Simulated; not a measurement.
# The potential step between two gates: 1T-SnS2 3 layers, AA

Two oppositely charged gates put a neutral stack in a displacement field D. The voltage between them is D/ε₀ times an electrical distance, shorter than the real one because the stack screens.

How it was computed: unnamed code, plane waves with PAW datasets (the program's set soft_2), PBE-D3(BJ); isolated slab, charged sheets 4 Å from the outer atoms behind model barriers, atoms held. Voltages count from the uncharged case.

```tsv
run	D/ε₀ (V/nm)	step in an electron's potential, upper less lower gate (eV)
run 1	−3.619	−2.916
run 2	−1.810	−1.460
run 3	0.000	0.000
run 4	1.810	1.460
run 5	3.619	2.916
run 6	5.428	?
```

Q: Estimate the withheld value from the rows shown.

A least-squares line through the 5 rows shown has slope 0.8059 and intercept 0.0000; no row lies more than 0.001 eV off it. The size of the slope, 0.806 nm, is the electrical distance; the sheets are 2.259 nm apart, and screening reaches beyond the outer atoms. At 5.428 it gives 0.8059 × 5.428 + 0.0000 = 4.374 eV, beyond the rows fitted. Rounding and scatter of the rows alone allow about ±0.002 eV there.

The run itself gives 4.364 eV: a miss of −0.010 eV, or 0.2 % of the value. Screening stays linear to within 1 % over this range.

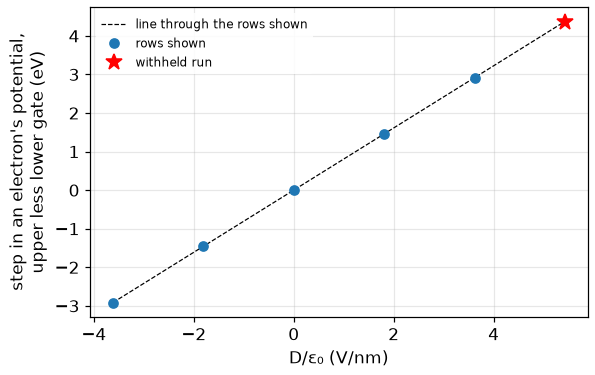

The fit and the withheld run.

Caveats: The gates are model sheets, not atoms.

Measured cost of this study's runs, whether or not they are used above (PBE-D3(BJ), SnS2, 9 atoms, cutoff 420 eV), all on 4 threads of Intel Xeon Platinum 8375C at 2.90GHz (Ice Lake), shared host:

| run | k-mesh | runs | wall time |
| --- | --- | --- | --- |
| cell relaxation | 12×12×1 | 1 | 2.1 min |
| SCF, bands and DOS | 24×24×1 | 3 | 46 to 96 s each |
| SCF and bands | 24×24×1 | 3 | 92 to 97 s each |

[Logs are printed without paths, hosts, clocks, repeated set-up lines and the standing remarks that a program may print on its own settings, such as how far it seeks lower states.]
